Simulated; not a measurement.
**Si₂H₂O₃+ (doublet): geometry and frequencies at several levels**

Wanted for Si₂H₂O₃+ (doublet): geometry and frequencies at several levels. Charge +1. Spin multiplicity 2.

Method: the levels named in each step.

## (1) The structure to begin with

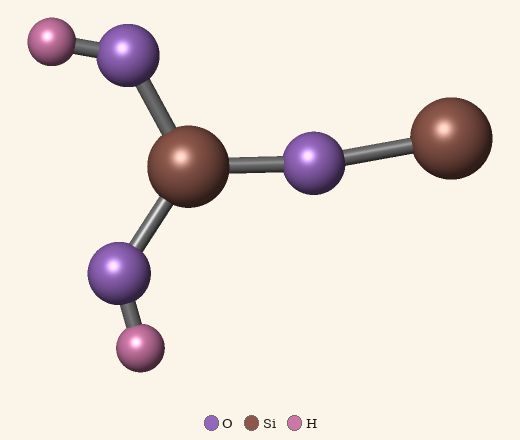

Start, viewed from a chosen angle; oxygen purple, silicon brown, hydrogen pink.

Structure file:

```xyz
7

O    -0.7409    1.7003    0.8405
Si   -0.7636    0.2512    0.2407
O    -2.1414   -0.5033    0.1604
O     0.5915   -0.3400   -0.2434
Si    2.2061   -0.7695   -0.7093
H    -1.4698    2.2193    1.1896
H    -2.3613   -1.3808   -0.1578
```

## (2) A rough first relaxation, PBE-D4/def2-SVP

This run stands in another session on the same molecule. It ended at:

```xyz
7

O    -0.6847    1.6763    0.7013
Si   -0.8308    0.0339    0.7144
O    -2.0056   -0.5756   -0.2710
O     0.6922   -0.3193   -0.1454
Si    2.1000   -0.5509   -0.8363
H    -1.3759    2.2211    1.1255
H    -2.5746   -1.3081    0.0323
```

## (3) Relaxation, HF/STO-3G

The input, input.yaml:

```yaml
crystal:
  periodic: [false, false, false]
  atoms:
    - { symbol: O, position_ang: [-0.68469153, 1.67626754, 0.70131103] }
    - { symbol: Si, position_ang: [-0.83080609, 0.03386215, 0.71439952] }
    - { symbol: O, position_ang: [-2.00564234, -0.57559423, -0.27104289] }
    - { symbol: O, position_ang: [0.69224942, -0.31929962, -0.14536646] }
    - { symbol: Si, position_ang: [2.10001663, -0.5509384, -0.83628138] }
    - { symbol: H, position_ang: [-1.3759166, 2.22107786, 1.12545388] }
    - { symbol: H, position_ang: [-2.57463949, -1.3081453, 0.0323163] }
magnetization:
  spin_polarized: true
  initial_magnetization: 1
total_charge: 1
basis:
  gaussian: { orbitals: STO-3G }
hamiltonian:
  xc: hf
relax:
  f_tol: 0.002
  max_steps: 150
```

Started as:

```sh
$ dft run input.yaml --threads 4 --pin off --max-ram 10240MiB --backend cpu --events-out ev --progress --plain --runs-dir out
```

The program printed (excerpt; [...] marks lines left out):

```text
Warning: RAYON_NUM_THREADS=4 ignored (pool sized by the plan → 4); use --threads N
[...]
Functional definition: HF
[...]
478 factors; integrals over basis functions are off by at most 1.0e-5 eV
[...]
mean field -21600.14435173 eV, -793.7906638225 hartree, gradient 5.0e-5 eV, S^2 0.763316; 0 other end points of the search recorded, 0 dependent functions left out
[...]
reference -21600.14435173 eV, -793.7906638225 hartree; 27, 26 occupied and 8, 9 virtual orbitals, 478 factors
relax step   1: F+E_penalty+E_count = -21600.14435173 eV  Δ(F+E_penalty+E_count) = +0.000e0 eV  max|allowed force component| = 4.431e0 eV/Å  Δτ_max = 0.0000 Å  (48 SCF iters, accepted)
[...]
relax step   4: F+E_penalty+E_count = -21600.59926958 eV  Δ(F+E_penalty+E_count) = -1.018e-2 eV  max|allowed force component| = 2.562e-1 eV/Å  Δτ_max = 0.0252 Å  (33 SCF iters, accepted)
[...]
relax step   7: F+E_penalty+E_count = -21600.62147125 eV  Δ(F+E_penalty+E_count) = -8.532e-3 eV  max|allowed force component| = 2.702e-1 eV/Å  Δτ_max = 0.0711 Å  (42 SCF iters, accepted)
[...]
relax step  10: F+E_penalty+E_count = -21600.62996332 eV  Δ(F+E_penalty+E_count) = -2.942e-5 eV  max|allowed force component| = 1.518e-2 eV/Å  Δτ_max = 0.0027 Å  (36 SCF iters, accepted)
[...]
relax step  12: F+E_penalty+E_count = -21600.63005707 eV  Δ(F+E_penalty+E_count) = -5.100e-5 eV  max|allowed force component| = 3.128e-3 eV/Å  Δτ_max = 0.0024 Å  (35 SCF iters, accepted)
[...]
relax step  13: F+E_penalty+E_count = -21600.63005749 eV  Δ(F+E_penalty+E_count) = -4.214e-7 eV  max|allowed force component| = 1.213e-3 eV/Å  Δτ_max = 0.0004 Å  (36 SCF iters, accepted)
478 factors; integrals over basis functions are off by at most 1.4e-5 eV
[...]
mean field -21600.63005749 eV, -793.8085131797 hartree, gradient 2.6e-5 eV, S^2 0.765041; 1 other end points of the search recorded, 0 dependent functions left out
[...]
reference -21600.63005749 eV, -793.8085131797 hartree; 27, 26 occupied and 8, 9 virtual orbitals, 478 factors
Total energy: -21600.63005749 eV, -793.8085131797 hartree
Atom 0 at    -0.752685     1.633595     0.569831 Å, force    -0.000170    -0.000181     0.000412 eV/Å
Atom 1 at    -0.767083    -0.013996     0.793653 Å, force    -0.000630     0.000331    -0.000817 eV/Å
Atom 2 at    -1.737604    -0.780926    -0.317566 Å, force     0.000053     0.000128     0.000640 eV/Å
Atom 3 at     0.710786    -0.323818    -0.003372 Å, force     0.001213    -0.000310    -0.000388 eV/Å
Atom 4 at     1.902904    -0.480169    -0.900347 Å, force    -0.000663     0.000097     0.000381 eV/Å
Atom 5 at    -1.395511     2.097145     1.150019 Å, force     0.000121    -0.000004    -0.000104 eV/Å
Atom 6 at    -2.640238    -0.954601     0.028571 Å, force     0.000076    -0.000062    -0.000124 eV/Å
Dipole moment:     0.611307    -0.310397     0.166335 e Å
```

Wall time 4.7 s (4 threads of Arm Neoverse V1, shared host); peak memory 0.093 GiB.

The steps of the relaxation:

```
step  E - E(step 1) (eV)  largest force component (eV/Å)
   1              0.0000                          4.4311
   2             -0.3674                          1.9842
   3             -0.4447                          0.5530
   4             -0.4549                          0.2562
   5             -0.4642                          0.2296
   6             -0.4686                          0.2443
   7             -0.4771                          0.2702
   8             -0.4831                          0.0820
   9             -0.4856                          0.0120
  10             -0.4856                          0.0152
  11             -0.4857                          0.0676
  12             -0.4857                          0.0031
  13             -0.4857                          0.0012
```

Step 1 is the start.

Before: Bond lengths: O1–Si2 1.649 Å, Si2–O3 1.650 Å, Si2–O4 1.784 Å, O4–Si5 1.585 Å, O1–H6 0.977 Å, O3–H7 0.976 Å. Angles: O1–Si2–O3 115.2°, O1–Si2–O4 96.8°, O3–Si2–O4 104.3°, Si2–O1–H6 119.3°, Si2–O3–H7 120.4°, Si2–O4–Si5 175.6°.

After: Bond lengths: O1–Si2 1.663 Å, Si2–O3 1.663 Å, Si2–O4 1.707 Å, O4–Si5 1.500 Å, O1–H6 0.982 Å, O3–H7 0.982 Å. Angles: O1–Si2–O3 111.8°, O1–Si2–O4 96.3°, O3–Si2–O4 96.3°, Si2–O1–H6 112.5°, Si2–O3–H7 112.5°, Si2–O4–Si5 170.4°.

## (4) Frequencies, HF/STO-3G

The input, input.yaml:

```yaml
crystal:
  periodic: [false, false, false]
  atoms:
    - { symbol: O, position_ang: [-0.75268531, 1.63359503, 0.56983123] }
    - { symbol: Si, position_ang: [-0.76708287, -0.01399574, 0.79365326] }
    - { symbol: O, position_ang: [-1.73760364, -0.78092571, -0.31756603] }
    - { symbol: O, position_ang: [0.71078619, -0.32381817, -0.00337164] }
    - { symbol: Si, position_ang: [1.90290422, -0.48016879, -0.90034746] }
    - { symbol: H, position_ang: [-1.39551076, 2.09714454, 1.15001933] }
    - { symbol: H, position_ang: [-2.64023783, -0.95460117, 0.02857131] }
magnetization:
  spin_polarized: true
  initial_magnetization: 1
total_charge: 1
basis:
  gaussian: { orbitals: STO-3G }
hamiltonian:
  xc: hf
phonons: {}
```

Started as:

```sh
$ dft run input.yaml --threads 4 --pin off --max-ram 10240MiB --backend cpu --events-out ev --progress --plain --runs-dir out
```

The program printed (excerpt; [...] marks lines left out):

```text
Warning: RAYON_NUM_THREADS=4 ignored (pool sized by the plan → 4); use --threads N
[...]
[... 1 set-up line as earlier in the session ...]
[...]
481 factors; integrals over basis functions are off by at most 9.8e-6 eV
[...]
mean field -21600.63010035 eV, -793.8085147551 hartree, gradient 4.6e-5 eV, S^2 0.765041; 0 other end points of the search recorded, 0 dependent functions left out
[...]
reference -21600.63010035 eV, -793.8085147551 hartree; 27, 26 occupied and 8, 9 virtual orbitals, 481 factors
[...]
481 factors; integrals over basis functions are off by at most 9.8e-6 eV
[...]
mean field -21600.63000405 eV, -793.8085112160 hartree, gradient 2.7e-6 eV, S^2 0.765059; 0 other end points of the search recorded, 0 dependent functions left out
[...]
reference -21600.63000405 eV, -793.8085112160 hartree; 27, 26 occupied and 8, 9 virtual orbitals, 481 factors
[...]
481 factors; integrals over basis functions are off by at most 9.8e-6 eV
[...]
reference -21600.63006770 eV, -793.8085135551 hartree; 27, 26 occupied and 8, 9 virtual orbitals, 481 factors
Total energy: -21600.63010035 eV, -793.8085147551 hartree
Atom 0 at    -0.752685     1.633595     0.569831 Å, force    -0.000156    -0.000141     0.000414 eV/Å
Atom 1 at    -0.767083    -0.013996     0.793653 Å, force    -0.000598     0.000335    -0.000745 eV/Å
Atom 2 at    -1.737604    -0.780926    -0.317566 Å, force     0.000278     0.000119     0.000625 eV/Å
Atom 3 at     0.710786    -0.323818    -0.003372 Å, force     0.000966    -0.000355    -0.000431 eV/Å
Atom 4 at     1.902904    -0.480169    -0.900347 Å, force    -0.000689     0.000098     0.000387 eV/Å
Atom 5 at    -1.395511     2.097145     1.150019 Å, force     0.000122     0.000001    -0.000111 eV/Å
Atom 6 at    -2.640238    -0.954601     0.028571 Å, force     0.000077    -0.000058    -0.000139 eV/Å
Dipole moment:     0.611305    -0.310396     0.166336 e Å
Vibrations: 84.29 124.67 192.69 284.35 310.25 395.62 417.53 622.63 866.17 955.85 1181.03 1220.80 1463.78 4302.81 4306.06 cm⁻¹, zero-point energy 1.037036 eV
```

Wall time 8.6 s (4 threads of Arm Neoverse V1, shared host); peak memory 0.093 GiB.

Harmonic frequencies (cm⁻¹; negative: imaginary): 84, 125, 193, 284, 310, 396, 418, 623, 866, 956, 1181, 1221, 1464, 4303, 4306.

## (5) Relaxation, HF/6-31G*

The input, input.yaml:

```yaml
crystal:
  periodic: [false, false, false]
  atoms:
    - { symbol: O, position_ang: [-0.68469153, 1.67626754, 0.70131103] }
    - { symbol: Si, position_ang: [-0.83080609, 0.03386215, 0.71439952] }
    - { symbol: O, position_ang: [-2.00564234, -0.57559423, -0.27104289] }
    - { symbol: O, position_ang: [0.69224942, -0.31929962, -0.14536646] }
    - { symbol: Si, position_ang: [2.10001663, -0.5509384, -0.83628138] }
    - { symbol: H, position_ang: [-1.3759166, 2.22107786, 1.12545388] }
    - { symbol: H, position_ang: [-2.57463949, -1.3081453, 0.0323163] }
magnetization:
  spin_polarized: true
  initial_magnetization: 1
total_charge: 1
basis:
  gaussian: { orbitals: "6-31G*" }
hamiltonian:
  xc: hf
relax:
  f_tol: 0.002
  max_steps: 150
```

Started as:

```sh
$ dft run input.yaml --threads 4 --pin off --max-ram 10240MiB --backend cpu --events-out ev --progress --plain --runs-dir out
```

The program printed:

```text
Warning: RAYON_NUM_THREADS=4 ignored (pool sized by the plan → 4); use --threads N
The last accepted step is kept in <dir> (removed where the run ends without a failure and the disk answers)
Engine: dft, aarch64-unknown-linux-gnu
[... 1 set-up line as earlier in the session ...]
  exchange = exact_x
  correlation = 0
824 factors; integrals over basis functions are off by at most 3.3e-4 eV
mean field evaluation 1: about -21850.4548 eV, gradient 5.6e1 eV
mean field evaluation 2: about -21850.5153 eV, gradient 5.6e1 eV
mean field evaluation 4: about -21862.6962 eV, gradient 5.0e0 eV
mean field evaluation 8: about -21862.8890 eV, gradient 5.3e-1 eV
mean field -21862.89438120 eV, -803.4465493072 hartree, gradient 4.2e-5 eV, S^2 0.754575; 0 other end points of the search recorded, 0 dependent functions left out
the calculation of the forces begins
reference -21862.89438120 eV, -803.4465493072 hartree; 27, 26 occupied and 60, 61 virtual orbitals, 824 factors
relax step   1: F+E_penalty+E_count = -21862.89438120 eV  Δ(F+E_penalty+E_count) = +0.000e0 eV  max|allowed force component| = 2.334e0 eV/Å  Δτ_max = 0.0000 Å  (62 SCF iters, accepted)
these checks for a lower state are left out or cut short: starts, cluster_reference, orbital_swaps, neighbouring_geometries, increment
824 factors; integrals over basis functions are off by at most 3.5e-4 eV
mean field evaluation 16: about -21862.9572 eV, gradient 3.0e-2 eV
mean field -21863.04540441 eV, -803.4520993076 hartree, gradient 2.4e-5 eV, S^2 0.754067; 0 other end points of the search recorded, 0 dependent functions left out
the calculation of the forces begins
reference -21863.04540441 eV, -803.4520993076 hartree; 27, 26 occupied and 60, 61 virtual orbitals, 824 factors
relax step   2: F+E_penalty+E_count = -21863.04540441 eV  Δ(F+E_penalty+E_count) = -1.510e-1 eV  max|allowed force component| = 1.091e0 eV/Å  Δτ_max = 0.0399 Å  (51 SCF iters, accepted)
these checks for a lower state are left out or cut short: starts, cluster_reference, orbital_swaps, neighbouring_geometries, increment
824 factors; integrals over basis functions are off by at most 3.7e-4 eV
mean field -21863.08789573 eV, -803.4536608347 hartree, gradient 2.5e-5 eV, S^2 0.753648; 0 other end points of the search recorded, 0 dependent functions left out
the calculation of the forces begins
reference -21863.08789573 eV, -803.4536608347 hartree; 27, 26 occupied and 60, 61 virtual orbitals, 824 factors
relax step   3: F+E_penalty+E_count = -21863.08789573 eV  Δ(F+E_penalty+E_count) = -4.249e-2 eV  max|allowed force component| = 1.568e-1 eV/Å  Δτ_max = 0.0469 Å  (46 SCF iters, accepted)
these checks for a lower state are left out or cut short: starts, cluster_reference, orbital_swaps, neighbouring_geometries, increment
824 factors; integrals over basis functions are off by at most 3.7e-4 eV
mean field evaluation 32: about -21863.0912 eV, gradient 2.5e-3 eV
mean field -21863.09123012 eV, -803.4537833715 hartree, gradient 1.7e-5 eV, S^2 0.753646; 0 other end points of the search recorded, 0 dependent functions left out
the calculation of the forces begins
reference -21863.09123012 eV, -803.4537833715 hartree; 27, 26 occupied and 60, 61 virtual orbitals, 824 factors
relax step   4: F+E_penalty+E_count = -21863.09123012 eV  Δ(F+E_penalty+E_count) = -3.334e-3 eV  max|allowed force component| = 9.494e-2 eV/Å  Δτ_max = 0.0097 Å  (46 SCF iters, accepted)
these checks for a lower state are left out or cut short: starts, cluster_reference, orbital_swaps, neighbouring_geometries, increment
824 factors; integrals over basis functions are off by at most 3.7e-4 eV
mean field -21863.09777070 eV, -803.4540237333 hartree, gradient 1.9e-5 eV, S^2 0.753607; 0 other end points of the search recorded, 0 dependent functions left out
the calculation of the forces begins
reference -21863.09777070 eV, -803.4540237333 hartree; 27, 26 occupied and 60, 61 virtual orbitals, 824 factors
relax step   5: F+E_penalty+E_count = -21863.09777070 eV  Δ(F+E_penalty+E_count) = -6.541e-3 eV  max|allowed force component| = 2.565e-1 eV/Å  Δτ_max = 0.0581 Å  (54 SCF iters, accepted)
these checks for a lower state are left out or cut short: starts, cluster_reference, orbital_swaps, neighbouring_geometries, increment
824 factors; integrals over basis functions are off by at most 3.7e-4 eV
mean field -21863.09942276 eV, -803.4540844455 hartree, gradient 9.4e-6 eV, S^2 0.753586; 0 other end points of the search recorded, 0 dependent functions left out
the calculation of the forces begins
reference -21863.09942276 eV, -803.4540844455 hartree; 27, 26 occupied and 60, 61 virtual orbitals, 824 factors
relax step   6: F+E_penalty+E_count = -21863.09942276 eV  Δ(F+E_penalty+E_count) = -1.652e-3 eV  max|allowed force component| = 7.914e-2 eV/Å  Δτ_max = 0.0049 Å  (44 SCF iters, accepted)
these checks for a lower state are left out or cut short: starts, cluster_reference, orbital_swaps, neighbouring_geometries, increment
824 factors; integrals over basis functions are off by at most 3.7e-4 eV
mean field -21863.09999229 eV, -803.4541053753 hartree, gradient 2.2e-5 eV, S^2 0.753571; 0 other end points of the search recorded, 0 dependent functions left out
the calculation of the forces begins
reference -21863.09999229 eV, -803.4541053753 hartree; 27, 26 occupied and 60, 61 virtual orbitals, 824 factors
relax step   7: F+E_penalty+E_count = -21863.09999229 eV  Δ(F+E_penalty+E_count) = -5.695e-4 eV  max|allowed force component| = 4.996e-2 eV/Å  Δτ_max = 0.0146 Å  (51 SCF iters, accepted)
these checks for a lower state are left out or cut short: starts, cluster_reference, orbital_swaps, neighbouring_geometries, increment
824 factors; integrals over basis functions are off by at most 3.7e-4 eV
mean field -21863.10062709 eV, -803.4541287037 hartree, gradient 2.4e-5 eV, S^2 0.753549; 0 other end points of the search recorded, 0 dependent functions left out
the calculation of the forces begins
reference -21863.10062709 eV, -803.4541287037 hartree; 27, 26 occupied and 60, 61 virtual orbitals, 824 factors
relax step   8: F+E_penalty+E_count = -21863.10062709 eV  Δ(F+E_penalty+E_count) = -6.348e-4 eV  max|allowed force component| = 3.412e-2 eV/Å  Δτ_max = 0.0237 Å  (52 SCF iters, accepted)
these checks for a lower state are left out or cut short: starts, cluster_reference, orbital_swaps, neighbouring_geometries, increment
824 factors; integrals over basis functions are off by at most 3.7e-4 eV
mean field evaluation 64: about -21863.1008 eV, gradient 1.4e-3 eV
mean field -21863.10075451 eV, -803.4541333862 hartree, gradient 1.3e-5 eV, S^2 0.753546; 0 other end points of the search recorded, 0 dependent functions left out
the calculation of the forces begins
reference -21863.10075451 eV, -803.4541333862 hartree; 27, 26 occupied and 60, 61 virtual orbitals, 824 factors
relax step   9: F+E_penalty+E_count = -21863.10075451 eV  Δ(F+E_penalty+E_count) = -1.274e-4 eV  max|allowed force component| = 1.259e-2 eV/Å  Δτ_max = 0.0075 Å  (43 SCF iters, accepted)
these checks for a lower state are left out or cut short: starts, cluster_reference, orbital_swaps, neighbouring_geometries, increment
824 factors; integrals over basis functions are off by at most 3.7e-4 eV
mean field -21863.10077854 eV, -803.4541342695 hartree, gradient 2.0e-5 eV, S^2 0.753546; 0 other end points of the search recorded, 0 dependent functions left out
the calculation of the forces begins
reference -21863.10077854 eV, -803.4541342695 hartree; 27, 26 occupied and 60, 61 virtual orbitals, 824 factors
relax step  10: F+E_penalty+E_count = -21863.10077854 eV  Δ(F+E_penalty+E_count) = -2.404e-5 eV  max|allowed force component| = 6.551e-3 eV/Å  Δτ_max = 0.0026 Å  (43 SCF iters, accepted)
these checks for a lower state are left out or cut short: starts, cluster_reference, orbital_swaps, neighbouring_geometries, increment
824 factors; integrals over basis functions are off by at most 3.7e-4 eV
mean field -21863.10078534 eV, -803.4541345192 hartree, gradient 1.5e-5 eV, S^2 0.753547; 0 other end points of the search recorded, 0 dependent functions left out
the calculation of the forces begins
reference -21863.10078534 eV, -803.4541345192 hartree; 27, 26 occupied and 60, 61 virtual orbitals, 824 factors
relax step  11: F+E_penalty+E_count = -21863.10078534 eV  Δ(F+E_penalty+E_count) = -6.794e-6 eV  max|allowed force component| = 1.675e-3 eV/Å  Δτ_max = 0.0025 Å  (41 SCF iters, accepted)
these checks for a lower state are left out or cut short: starts, cluster_reference, orbital_swaps, neighbouring_geometries, increment
824 factors; integrals over basis functions are off by at most 3.7e-4 eV
mean field -21863.10078699 eV, -803.4541345798 hartree, gradient 1.6e-5 eV, S^2 0.753547; 0 other end points of the search recorded, 0 dependent functions left out
the calculation of the forces begins
reference -21863.10078699 eV, -803.4541345798 hartree; 27, 26 occupied and 60, 61 virtual orbitals, 824 factors
relax step  12: F+E_penalty+E_count = -21863.10078699 eV  Δ(F+E_penalty+E_count) = -1.650e-6 eV  max|allowed force component| = 2.847e-3 eV/Å  Δτ_max = 0.0030 Å  (38 SCF iters, accepted)
these checks for a lower state are left out or cut short: starts, cluster_reference, orbital_swaps, neighbouring_geometries, increment
824 factors; integrals over basis functions are off by at most 3.7e-4 eV
mean field -21863.10078808 eV, -803.4541346199 hartree, gradient 2.7e-5 eV, S^2 0.753547; 0 other end points of the search recorded, 0 dependent functions left out
the calculation of the forces begins
reference -21863.10078808 eV, -803.4541346199 hartree; 27, 26 occupied and 60, 61 virtual orbitals, 824 factors
relax step  13: F+E_penalty+E_count = -21863.10078808 eV  Δ(F+E_penalty+E_count) = -1.091e-6 eV  max|allowed force component| = 5.811e-4 eV/Å  Δτ_max = 0.0004 Å  (34 SCF iters, accepted)
824 factors; integrals over basis functions are off by at most 3.7e-4 eV
mean field evaluation 96: about -21863.0554 eV, gradient 2.2e0 eV
mean field evaluation 128: about -21863.0957 eV, gradient 2.2e-1 eV
mean field -21863.10078808 eV, -803.4541346199 hartree, gradient 2.7e-5 eV, S^2 0.753547; 1 other end points of the search recorded, 0 dependent functions left out
the calculation of the forces begins
reference -21863.10078808 eV, -803.4541346199 hartree; 27, 26 occupied and 60, 61 virtual orbitals, 824 factors
Total energy: -21863.10078808 eV, -803.4541346199 hartree
Atom 0 at    -0.650064     1.603066     0.744028 Å, force    -0.000069    -0.000243     0.000251 eV/Å
Atom 1 at    -0.809112    -0.001903     0.740608 Å, force    -0.000270     0.000456    -0.000465 eV/Å
Atom 2 at    -1.974035    -0.545315    -0.231226 Å, force     0.000252    -0.000307     0.000581 eV/Å
Atom 3 at     0.680975    -0.393768    -0.062463 Å, force     0.000454    -0.000171    -0.000067 eV/Å
Atom 4 at     1.992324    -0.422039    -0.861550 Å, force    -0.000342     0.000039     0.000063 eV/Å
Atom 5 at    -1.355645     2.188561     0.991357 Å, force     0.000065     0.000164    -0.000051 eV/Å
Atom 6 at    -2.563873    -1.251373     0.000037 Å, force    -0.000090     0.000062    -0.000314 eV/Å
Dipole moment:     0.771364    -0.420726    -0.165717 e Å
```

Run time: 12 s. Hardware: 4 threads of Arm Neoverse V1, shared host; peak memory 0.2 GiB.

Relaxation path:

| step | E - E(step 1) (eV) | largest force component (eV/Å) |
| --- | --- | --- |
| 1 | 0.0000 | 2.3338 |
| 2 | -0.1510 | 1.0912 |
| 3 | -0.1935 | 0.1568 |
| 4 | -0.1968 | 0.0949 |
| 5 | -0.2034 | 0.2565 |
| 6 | -0.2050 | 0.0791 |
| 7 | -0.2056 | 0.0500 |
| 8 | -0.2062 | 0.0341 |
| 9 | -0.2064 | 0.0126 |
| 10 | -0.2064 | 0.0066 |
| 11 | -0.2064 | 0.0017 |
| 12 | -0.2064 | 0.0028 |
| 13 | -0.2064 | 0.0006 |

Step 1 is the start.

Before: Bond lengths: O1–Si2 1.649 Å, Si2–O3 1.650 Å, Si2–O4 1.784 Å, O4–Si5 1.585 Å, O1–H6 0.977 Å, O3–H7 0.976 Å. Angles: O1–Si2–O3 115.2°, O1–Si2–O4 96.8°, O3–Si2–O4 104.3°, Si2–O1–H6 119.3°, Si2–O3–H7 120.4°, Si2–O4–Si5 175.6°.

After: Bond lengths: O1–Si2 1.613 Å, Si2–O3 1.611 Å, Si2–O4 1.737 Å, O4–Si5 1.536 Å, O1–H6 0.950 Å, O3–H7 0.949 Å. Angles: O1–Si2–O3 114.1°, O1–Si2–O4 98.1°, O3–Si2–O4 105.4°, Si2–O1–H6 122.7°, Si2–O3–H7 123.6°, Si2–O4–Si5 167.6°.

(Continued in part 2 of 2.)
